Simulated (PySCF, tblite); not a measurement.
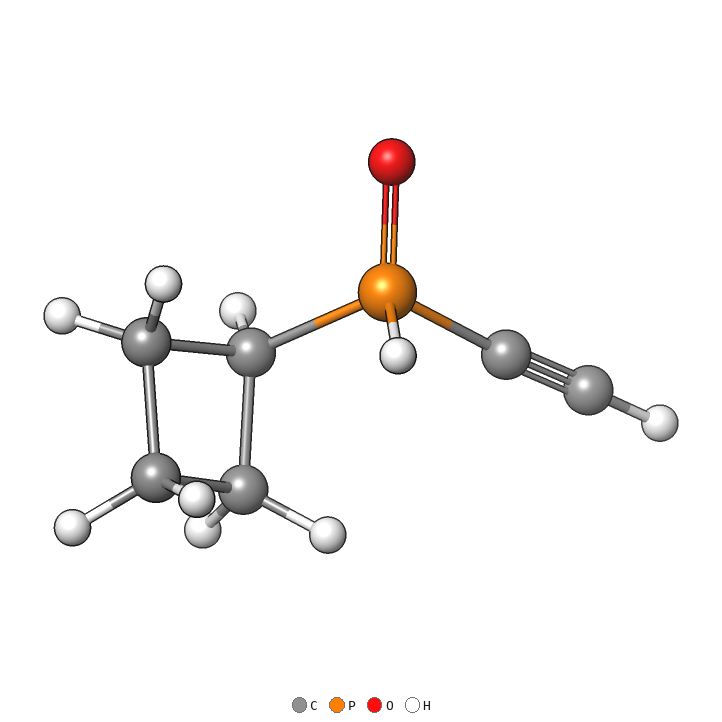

Multiple sticks mark multiple bonds (one Kekulé form).

The geometry was computed by an optimisation with GFN2-xTB. A GFN2-xTB frequency run at this geometry shows a minimum.

> Count the atoms of each element.

C6H9OP, 17 atoms: 6 carbon, 9 hydrogen, 1 oxygen and 1 phosphorus.

> Which point group does it belong to?

C1.

> Describe its rings.

Independent rings (smallest set): 1 of 4 members.

The parts below concern this one geometry. Atoms keep their numbers from picture to picture.

## Shape

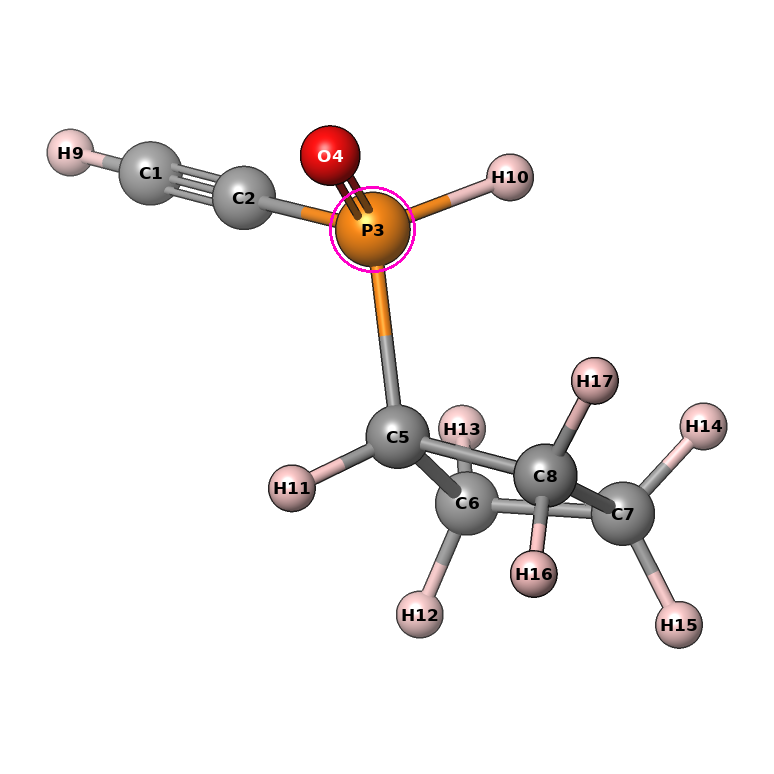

Depth is shown by fading: the farther an atom, the more it takes the colour of the background. Circles mark the stereogenic atoms. A GFN2-xTB frequency run at this geometry shows a minimum.

> What are the Cahn–Ingold–Prelog descriptors?

P3: S (priorities O4 > C2 > C5 > H10).

## Charges

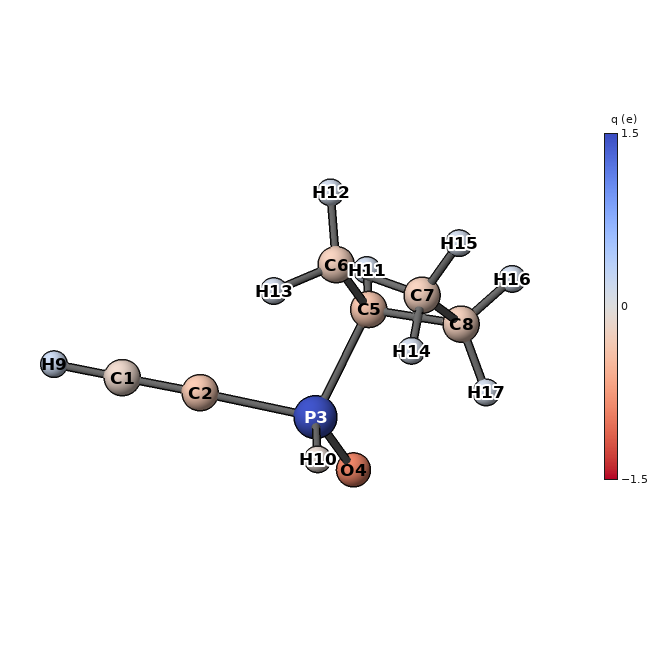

Atoms are coloured by their IAO charges. A GFN2-xTB frequency run at this geometry shows a minimum. Level of theory: PBE0/pcSseg-1, gas phase (PySCF 2.14.0).

> Which atom carries the highest charge (most positive or least negative)?

P3 (1.44 e).

> And the lowest?

O4 (−0.90 e).

List the IAO charges.

| atom | value (e) |
| --- | --- |
| C1 | −0.16 |
| C2 | −0.34 |
| P3 | 1.44 |
| O4 | −0.90 |
| C5 | −0.36 |
| C6 | −0.27 |
| C7 | −0.27 |
| C8 | −0.26 |
| H9 | 0.21 |
| H10 | −0.10 |
| H11 | 0.16 |
| H12 | 0.15 |
| H13 | 0.13 |
| H14 | 0.14 |
| H15 | 0.14 |
| H16 | 0.15 |
| H17 | 0.14 |

## Ring current

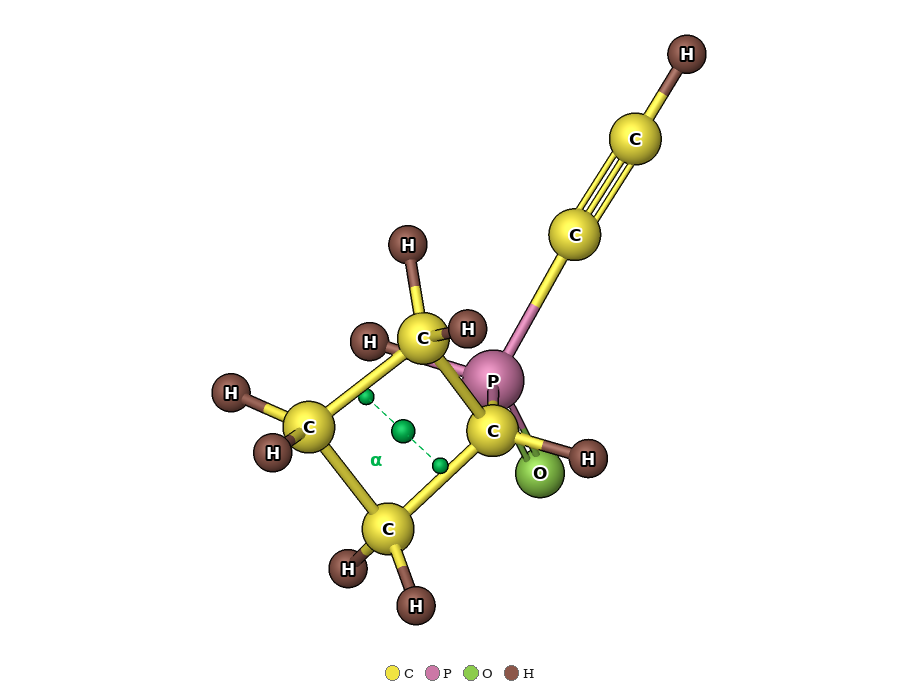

The small points mark where nucleus-independent chemical shifts (NICS) were computed: at the centre of each lettered ring and 1 Å above and below it. A GFN2-xTB frequency run at this geometry shows a minimum. Level of theory: GIAO PBE0/pcSseg-1 NMR shielding, non-relativistic, gas phase (PySCF 2.14.0).

Give NICS(0), NICS(1) and the out-of-plane component NICS(1)zz for each ring (means of the two sides).

| ring | members | NICS(0) | NICS(1) | NICS(1)zz |
| --- | --- | --- | --- | --- |
| α | C4 | 0.9 | −0.2 | 4.0 |

Values in ppm.

## Electronic properties

A GFN2-xTB frequency run at this geometry shows a minimum. Properties computed with PBE0/pcSseg-1, gas phase (PySCF 2.14.0).

> What is the HOMO–LUMO gap?

7.35 eV.

> Estimate the HOMO energy (Kohn–Sham orbital).

−7.74 eV.

> Estimate the dipole moment.

4.34 D.

The geometry is semi-empirical. Around P such bond lengths and angles can be off by a tenth of an ångström or more and by several degrees, and values that hang on the shape move with them.

Wall-clock times with 17 atoms in the input: PBE0/pcSseg-1 NMR shielding in PySCF, 26 s, on one thread of Arm Neoverse V2. The hosts were shared, so the times are rough.
